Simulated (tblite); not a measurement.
# C3H8F5Ge: the cost of one run

Programs: tblite 0.8.0 and PySCF 2.14.0. All values are calculated, for the isolated system unless a continuum is named. Atoms count from 0, parts from 1.

## 1. Starting point

17 atoms, charge -1, multiplicity 1; geometry: rigid parts in contact. Parts: 1 = atoms 0–10, `C=[C]([GeH2-])C(F)F`, charge -1; 2 = atoms 11–12, `F`, charge 0; 3 = atoms 13–14, `F`, charge 0; 4 = atoms 15–16, `F`, charge 0.

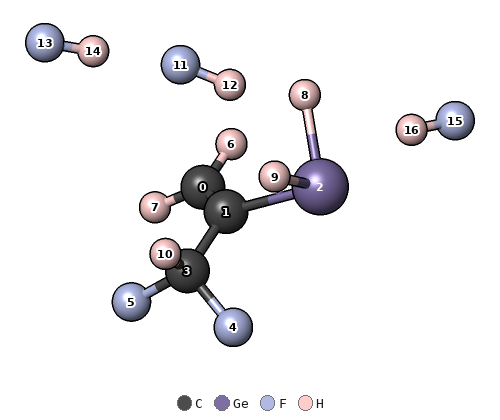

The starting geometry (carbon dark grey, germanium purple, fluorine light blue, hydrogen pink), atoms numbered.

## 2. Search for minima with GFN2-xTB

Job settings and geometry (Å):

```
{"job": {"kind": "dock", "xc": "GFN2-xTB", "basis": "xTB"}, "charge": -1, "multiplicity": 1, "parts": [{"atoms": "0-10", "charge": -1, "multiplicity": 1}, {"atoms": "11-12", "charge": 0, "multiplicity": 1}, {"atoms": "13-14", "charge": 0, "multiplicity": 1}, {"atoms": "15-16", "charge": 0, "multiplicity": 1}]}
C     -0.665538    -1.111828     0.948898
C     -0.212028    -0.204203     0.101941
Ge    -1.247448     1.332662    -0.738237
C      1.136219    -0.340625    -0.493937
F      1.065641    -0.324879    -1.866823
F      1.810645    -1.503356    -0.206098
H     -1.650236    -1.004791     1.377331
H     -0.092638    -1.973071     1.272024
H     -1.884645     1.773261     0.827057
H      0.015173     2.322902    -0.388962
H      1.802669     0.486887    -0.214028
F     -0.198744     1.611887     2.525108
H     -0.749258     1.703615     1.708820
F      1.809908     1.484163     4.182194
H      1.064768     1.466880     3.595725
F     -4.565245     1.135008    -0.835440
H     -3.648401     1.202124    -0.602415
```

With the program's defaults for keys left out, this is: GFN2-xTB search for minima from random contacts, gas phase.

Run with:

```bash
> OMP_NUM_THREADS=1 python cluster_run.py task.json out
```

The driver reads the jobs from task.json and runs them one after another.

**Question.** How long does this first job take on 1 thread of Intel Xeon Platinum 8488C, shared host?

About 9.6 s.
